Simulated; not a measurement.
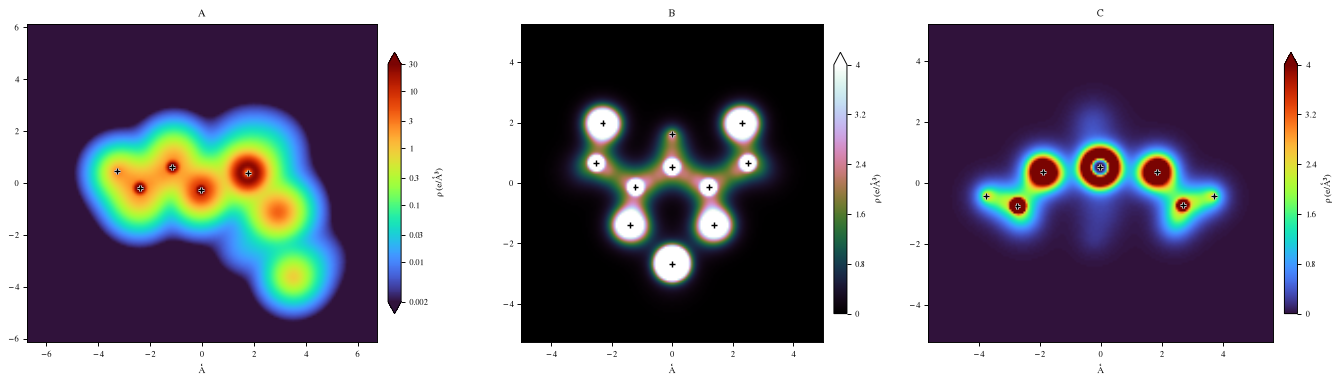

The electron density of 3 systems, each on a plane through atoms (crosses mark nuclei in the plane).

Level of theory: RKS PBE0-D4/def2-TZVPP.

System 1: C5HF8GaO2 (SMILES FC(F)(F)C1=CC(C(F)(F)F)=[O+][Ga-]([F])([F])[O]1), the plane of atoms C6, C7 and C8. Geometry: PBE0-D4/def2-TZVP.

```xyz
17

F    -0.3555    3.1691    0.0168
C    -1.3373    2.3085   -0.2372
F    -2.3036    2.4988    0.6530
F    -1.8158    2.5626   -1.4491
C    -0.8531    0.8508   -0.1692
C     0.4762    0.5867    0.1317
C     0.9648   -0.7108    0.2045
C     2.4473   -0.9423    0.5399
F     2.5453   -1.6666    1.6482
F     3.0979    0.2027    0.7265
F     3.0314   -1.6003   -0.4543
O     0.3300   -1.7851    0.0238
Ga   -1.5242   -1.8710   -0.4067
F    -2.3906   -2.5599    0.9307
F    -1.7085   -2.4725   -2.0247
O    -1.7699    0.0185   -0.4073
H     1.1465    1.4105    0.3136
```

System 2: C4H14MoO6, the plane of atoms O2, C1 and H13. Geometry: PBE0-D4/def2-TZVP; core potentials replace the inner electrons of Mo.

| atom | x (Å) | y (Å) | z (Å) |
| --- | --- | --- | --- |
| C | 1.2947 | -2.4219 | -1.0007 |
| O | 1.4520 | -1.1751 | -0.4140 |
| Mo | 0.2216 | 0.1580 | 0.0612 |
| O | -0.8599 | -0.4642 | -1.4390 |
| O | -0.6329 | -1.2744 | 1.0659 |
| O | -1.2537 | 1.2131 | 0.6023 |
| C | -2.6228 | 1.0299 | 0.5395 |
| O | 1.3399 | 0.5510 | 1.4905 |
| C | 2.0431 | -0.2433 | 2.3883 |
| O | 0.7233 | 1.5267 | -1.0764 |
| C | 0.0266 | 2.3804 | -1.9241 |
| H | 0.6918 | -3.0654 | -0.3476 |
| H | 2.2766 | -2.8814 | -1.1451 |
| H | 0.7959 | -2.3256 | -1.9729 |
| H | -1.2722 | -1.3213 | -1.3133 |
| H | -1.4871 | -1.0940 | 1.4636 |
| H | -2.8991 | 0.5809 | -0.4242 |
| H | -3.1301 | 1.9935 | 0.6466 |
| H | -2.9823 | 0.3781 | 1.3505 |
| H | 2.7513 | -0.8761 | 1.8404 |
| H | 1.3448 | -0.8922 | 2.9300 |
| H | 2.5854 | 0.3900 | 3.0948 |
| H | -0.4815 | 1.7921 | -2.6958 |
| H | -0.7233 | 2.9372 | -1.3497 |
| H | 0.7248 | 3.0797 | -2.3905 |

System 3: C6H15FO3Sn, the plane of atoms C2, C1 and H13. Geometry: PBE0-D4/def2-TZVP; core potentials replace the inner electrons of Sn.

```yaml
atoms:
  - { symbol: C, position_ang: [0.8732, 2.3077, 3.0898] }
  - { symbol: C, position_ang: [-0.0507, 2.1093, 1.9144] }
  - { symbol: O, position_ang: [0.1682, 0.8063, 1.3873] }
  - { symbol: Sn, position_ang: [-0.9353, 0.1181, -0.0506] }
  - { symbol: F, position_ang: [-2.7454, 0.4685, 0.4405] }
  - { symbol: O, position_ang: [-0.7030, 0.9807, -1.7635] }
  - { symbol: C, position_ang: [0.4177, 0.6545, -2.5790] }
  - { symbol: C, position_ang: [0.2658, 1.3716, -3.8968] }
  - { symbol: O, position_ang: [-0.5980, -1.7757, -0.2260] }
  - { symbol: C, position_ang: [-0.5341, -2.6127, 0.9243] }
  - { symbol: C, position_ang: [-0.0299, -3.9679, 0.4963] }
  - { symbol: H, position_ang: [0.6682, 1.5683, 3.8664] }
  - { symbol: H, position_ang: [0.7364, 3.3050, 3.5156] }
  - { symbol: H, position_ang: [1.9150, 2.2025, 2.7804] }
  - { symbol: H, position_ang: [0.1484, 2.8689, 1.1468] }
  - { symbol: H, position_ang: [-1.0947, 2.2269, 2.2301] }
  - { symbol: H, position_ang: [0.4750, -0.4289, -2.7416] }
  - { symbol: H, position_ang: [1.3501, 0.9638, -2.0879] }
  - { symbol: H, position_ang: [-0.6504, 1.0563, -4.3994] }
  - { symbol: H, position_ang: [1.1147, 1.1500, -4.5488] }
  - { symbol: H, position_ang: [0.2193, 2.4512, -3.7418] }
  - { symbol: H, position_ang: [-1.5297, -2.7059, 1.3763] }
  - { symbol: H, position_ang: [0.1335, -2.1813, 1.6805] }
  - { symbol: H, position_ang: [-0.6951, -4.4045, -0.2512] }
  - { symbol: H, position_ang: [0.0178, -4.6427, 1.3549] }
  - { symbol: H, position_ang: [0.9691, -3.8863, 0.0635] }
```

Which map belongs to which system?

Panel A is system 3, C6H15FO3Sn: the plane holds C, O, Sn and H. C–O (1.42 Å): the density is about 2 e/Å³ at the midpoint, with its minimum of 1.7 e/Å³ about 0.5 Å from C. Panel B is system 1, C5HF8GaO2: the plane holds F, C, O, Ga and H. C–O (1.26 Å): the density is about 3 e/Å³ at the midpoint. Panel C is system 2, C4H14MoO6: the plane holds C, O, Mo and H. C–O (1.38 Å): the density is about 2.2 e/Å³ at the midpoint, with its minimum of 1.8 e/Å³ about 0.5 Å from C.

Run times: 3 timed runs behind this (PBE0-D4/def2-TZVPP single point; inputs of 17 to 26 atoms) needed 1.9 to 5.5 s of wall time each, on one NVIDIA H100 GPU, with 11 threads of AMD EPYC 7R13. Launch command of the longest: `dft run in.yaml --threads 11 --pin off --events-out ev --progress --plain --max-ram 174080MiB --backend cuda --devices 0, --max-vram 75GiB`. The hosts were shared, and the program was a development build.
